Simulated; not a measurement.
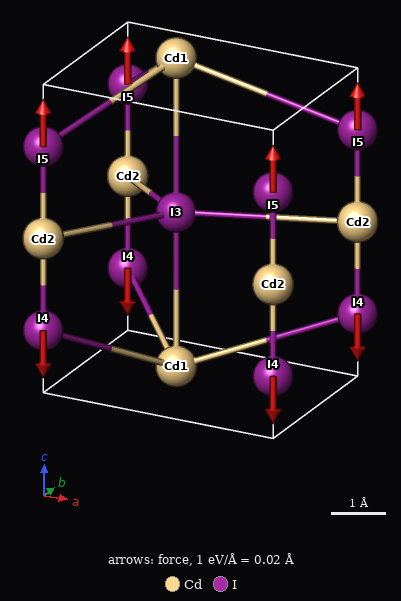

Starting geometry of a crystal of Cd₂I₃ (a generated structure, set up in P-6m2) (coarse preliminary run) with the computed forces as red arrows. A ball-and-stick model of the cell of the calculation, seen from a free direction.

Computed with DFT PBE, scalar-relativistic, plane waves, PAW.

Input
```yaml
crystal:
  lattice:
    - [6.04955512, 0.0, 0.0]
    - [-3.02477756, 5.23906842, 0.0]
    - [0.0, 0.0, 5.84770238]
  atoms:
    - { symbol: Cd, position: [0.33333333, 0.66666667, 0.0] }
    - { symbol: Cd, position: [0.0, 0.0, 0.5] }
    - { symbol: I, position: [0.33333333, 0.66666667, 0.5] }
    - { symbol: I, position: [0.0, 0.0, 0.20169211] }
    - { symbol: I, position: [0.0, 0.0, 0.79830789] }
basis:
  ecutwfc: 420
kpoints:
  mp_grid: { grid: [3, 3, 4] }
hamiltonian:
  xc: pbe
scf:
  occupations: { method: gaussian, width: 0.1 }
  lower_state_search: "off"
output:
  forces: true
  stress: true
  eigenvalues: true
relax:
  adjacent_minimum: "off"
  f_tol: 0.04
  max_steps: 70
  cell: { stress_tol: 0.4 }
```

Launched with:
```bash
dft run input.yaml --threads 1 --pin off --max-ram 2560MiB --backend cpu --events-out ev --progress --plain --runs-dir out
```

Question: What follows when this structure is relaxed?

Answer: It isn't relaxed: the largest force vector, on I atoms, is 45.73 eV/Å. The atoms end up moving mostly along the starting forces (cosine between the two patterns 1.00). The energy falls by 6727 meV per atom in 19 accepted moves (22 points after the start). The largest force component goes from 46 to 0.0054 eV/Å. Pressure: 72.65 GPa at the start and −0.15 GPa at the end. At 3 points the geometry stayed and the basis and grid were re-selected for the new cell (energy shift of 213 meV per atom at most each time). The largest moves relative to the cell, 0.075 Å, are those of I4 and I5. I4 goes along −c. Cd stays in place. Cell: a = b 6.050 → 5.143 Å (−15.0 %), c 5.848 → 9.545 Å (+63.2 %). Volume +18.0 %. Some distances before and after: I4–I5 3.489 → 5.845 Å, Cd1–I3 2.924 → 4.773 Å, I4–I5 (another image) 2.359 → 3.700 Å, Cd2–I4 1.744 → 2.922 Å. Near contacts open: Cd1–I3 (2.92 → 4.77 Å), I4–I5 (2.36 → 3.70 Å). The space group stays P-6m2 (No. 187).

Limits of the set-up: an odd number of electrons was run without spin polarisation, which fails if the electron would localise.

Time and hardware: the PBE cell relaxation behind this (5 atoms in its input) took 1.9 min of wall time on one thread of AMD EPYC 9R14 (Zen 4), with a peak memory of 0.53 GiB. The host was shared with other jobs. The program was a development build.
